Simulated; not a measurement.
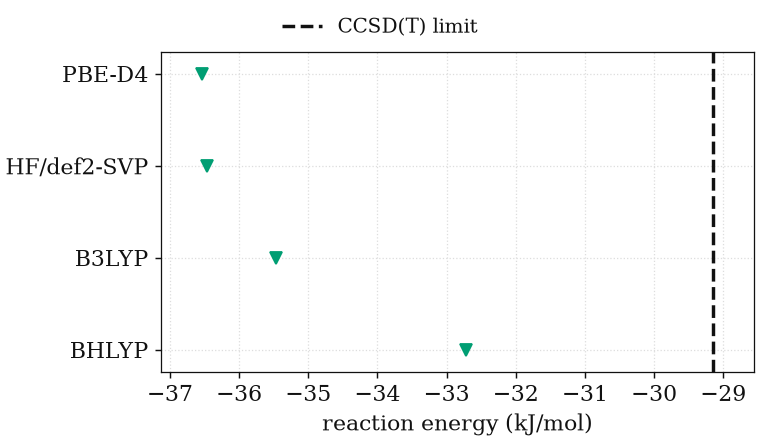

Electronic reaction energy of CH₇B₂N (BN(B)C) + AlNH₄ ([NH2][AlH2]) → AlBNH₅ (B[NH][AlH2]) + CH₆BN (BNC) (SMILES in brackets) at several levels (functionals in def2-TZVPP unless a basis is named), isolated molecules at PBE0-D4 triple-zeta geometries, minima by their frequencies, no zero-point or thermal terms. The line is frozen-core CCSD(T) at the basis limit (MP2 extrapolated from triple and quadruple zeta, plus CCSD(T) less MP2 in a smaller set). No dispersion term is added to B3LYP and BHLYP. The distance of HF/def2-SVP to the limit includes basis error.

> What range do the values span, the line included?

From −36.5 kJ/mol (PBE-D4) to −29.1 kJ/mol (CCSD(T) limit).

> Which level comes closest to the line (CCSD(T) limit), and which misses most?

Closest BHLYP (−32.7 kJ/mol), against −29.1 kJ/mol; farthest PBE-D4 (−36.5 kJ/mol).
